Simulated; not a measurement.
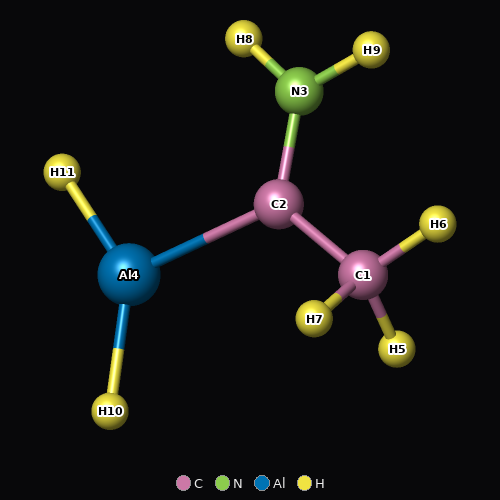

The system is C₂H₇AlN, charge +1; the picture shows the reference structure. The first coordinate is: dihedral C1–C2–Al4–H10; the second: dihedral C1–C2–N3–H8. Nothing is relaxed (all other coordinates rigid). The grid has 8 × 8 points. Points are written as (first, second). All energies are given in eV relative to the lowest grid point. Energies and slopes of some neighbouring points disagree (a jump in structure or state, or too coarse a mesh). The dihedral twists a double bond; near 90° a spin-restricted reference is unreliable. These are results of an electronic-structure code, RKS r2SCAN-D4/def2-TZVP, not measurements.

Its coordinates:

```xyz
11

C    -1.0917    0.9225   -0.0994
C    -0.0386   -0.0740    0.1558
N    -0.0929   -0.7644    1.2493
Al    1.5295   -0.4389   -1.1340
H    -1.5710    0.6978   -1.0604
H    -1.8498    0.9931    0.6838
H    -0.6256    1.9035   -0.2543
H     0.6090   -1.4643    1.4725
H    -0.8360   -0.6428    1.9375
H     1.5311    0.4300   -2.4317
H     2.4361   -1.5623   -0.5191
```

Range: dihedral C1–C2–Al4–H10 from −180 to 135°; dihedral C1–C2–N3–H8 from −180 to 135°.

Predict the map.

Answer. The lowest grid point is at (0°, −180°). Some other grid points that lie below all their computed neighbours, which need not make them true minima: (0°, 0°) (0.0016 eV higher); (−180°, −180°) (0.021 eV higher); (−180°, 0°) (0.023 eV higher). The highest grid point, (−180°, −90°), lies 3.08 eV above the lowest.

```csv
"dihedral C1–C2–N3–H8 ↓, dihedral C1–C2–Al4–H10 →",−180,−135,−90,−45,0,45,90,135
135,0.98,0.92,0.97,1.02,0.96,0.93,1.01,1.06
90,3.08,2.94,2.83,2.93,3.06,2.93,2.83,2.94
45,0.98,1.06,1.01,0.93,0.97,1.02,0.97,0.92
0,0.02,0.07,0.11,0.06,0.00,0.06,0.11,0.07
−45,0.98,0.92,0.97,1.02,0.97,0.93,1.01,1.06
−90,3.08,2.94,2.83,2.93,3.06,2.93,2.83,2.94
−135,0.98,1.06,1.01,0.93,0.96,1.02,0.97,0.92
−180,0.02,0.07,0.11,0.06,0.00,0.06,0.11,0.07
```

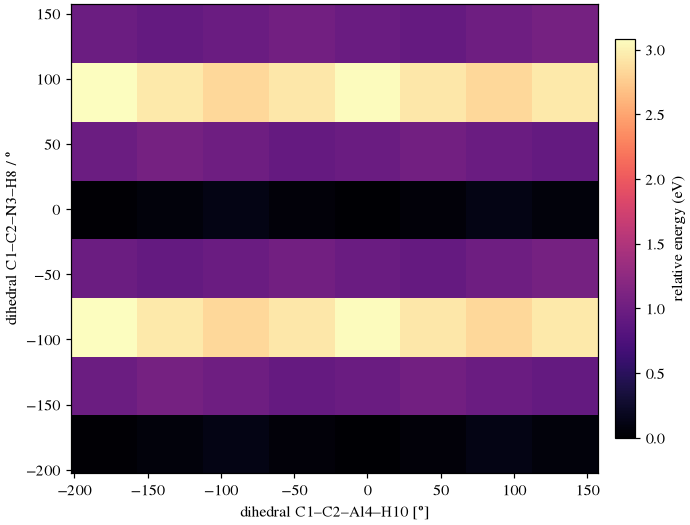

The picture shows one coloured cell a grid point.

Each point was launched as `dft run input.yaml --threads 1 --pin off --max-ram 2560MiB --backend cpu --events-out ev --progress --plain --runs-dir out`. The whole map (64 points run) took 14 min on 1 thread of Arm Neoverse V1 (shared host).
